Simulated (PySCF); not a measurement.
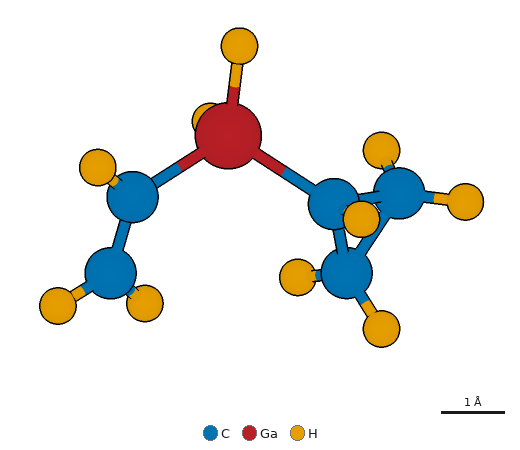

This is the input geometry for a relaxation of C$_{5}$H$_{10}$Ga (charge −1). Style: ball-and-stick. Shown at a tilt.

The start comes from UFF.

The calculation used PBE0-D3(BJ)/def2-SVP geometry optimisation, gas phase in PySCF 2.14.0, density-fitted response routines.

```xyz
16

C     2.4206    1.0403    0.1403
C     1.9057    0.3786    1.1755
Ga    0.3876   -0.8678    0.9391
C    -1.1847    0.1407    0.1940
C    -1.1621    0.3398   -1.3126
C    -2.1099   -0.6718   -0.6966
H     2.0177    0.9090   -0.8588
H     3.2527    1.7204    0.2894
H     2.3175    0.5191    2.1695
H     0.8132   -2.0388   -0.0810
H    -0.0114   -1.5068    2.3616
H    -1.6989    0.9591    0.7408
H    -1.6591    1.2689   -1.6635
H    -0.3039   -0.1168   -1.8500
H    -3.1711   -0.3449   -0.6809
H    -1.8140   -1.7289   -0.8668
```

Question: What does the optimiser find from here?

Answer: H16 moves most after the best rigid fit: 0.21 Å. Largest moves by element: H 0.21 Å, C 0.14 Å, Ga 0.04 Å. Near-neighbour distances that change, for instance: C2–Ga3 1.978 → 2.034 Å, C2–H9 1.085 → 1.105 Å, C5–C6 1.517 → 1.501 Å, Ga3–H10 1.610 → 1.626 Å. Among the angles between lasting bonds that change: H13–C5–H14 122.5° → 113.3°, Ga3–C4–H12 123.3° → 117.1°, Ga3–C4–C6 115.2° → 120.7°. After 6 geometry steps the energy has fallen by 26.3 kJ/mol.

History of the run:

```
step  E − E(0), kJ/mol
   0              0.00
   1            -17.52
   2            -24.73
   3            -25.75
   4            -26.23
   5            -26.31
   6            -26.33
```

The structure at the end:

```xyz
16

C     2.5293    1.1005    0.2051
C     1.9501    0.3865    1.1816
Ga    0.3895   -0.8998    0.9684
C    -1.1835    0.0721    0.1433
C    -1.2367    0.3033   -1.3458
C    -2.1864   -0.6666   -0.7062
H     2.1891    1.0272   -0.8380
H     3.3670    1.7987    0.3718
H     2.3796    0.5483    2.1869
H     0.7663   -2.0823   -0.0821
H     0.0103   -1.4994    2.4290
H    -1.6256    0.8928    0.7259
H    -1.6543    1.2407   -1.7358
H    -0.4221   -0.0987   -1.9606
H    -3.2470   -0.3852   -0.6652
H    -2.0259   -1.7381   -0.8782
```

The end point in the same view:

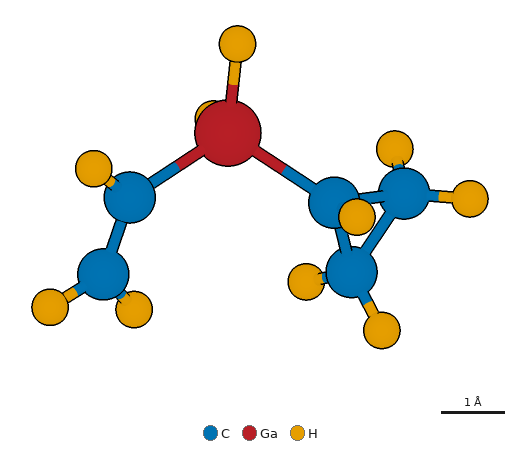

Limits of the set-up: the basis has no diffuse functions, which an anion needs.

Run time: the PBE0-D3(BJ)/def2-SVP geometry optimisation behind this (16 atoms in its input) needed 2 min of wall time on one thread (processor not recorded).
